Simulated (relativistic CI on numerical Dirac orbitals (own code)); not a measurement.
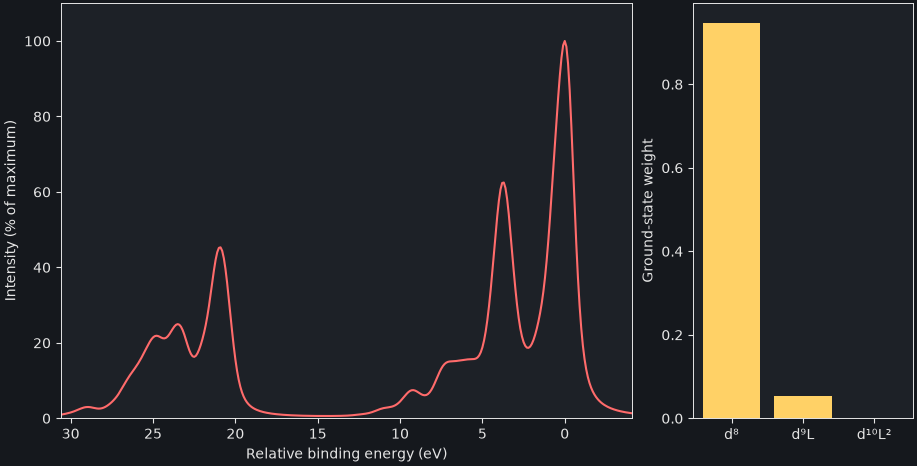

2p photoemission of nominal Cu³⁺ (d⁸) with Δ = 5.8, U_dd = 6.4, U_pd = 7.7, 10Dq = 1.75 (ligand 1.5), V(eg) = 1.3, V(t2g) = −0.6 eV, final-state hopping scaled by 1. Charge-transfer multiplet model of a cubic metal–ligand cluster, up to 2 ligand holes (L), atomic integrals computed for Dirac–Coulomb–Breit ions and scaled by 0.9, 300 K, Voigt broadening (Lorentzian 0.6 eV, Gaussian 0.8 eV). Energies are counted from the highest peak in the lower part of the range.

What does the figure show?

Answer. The main maxima lie at 0.0 eV (100), 3.7 eV (62), 9.2 eV (7), 20.9 eV (45), 23.5 eV (25) and 24.8 eV (22), heights in % of the largest. The features below about 14 eV belong to the 2p₃/₂ hole, those above mostly to the 2p₁/₂ hole. The ground state is 95 % d⁸ and 5 % d⁹L, with 8.05 d electrons and S = 1.00.
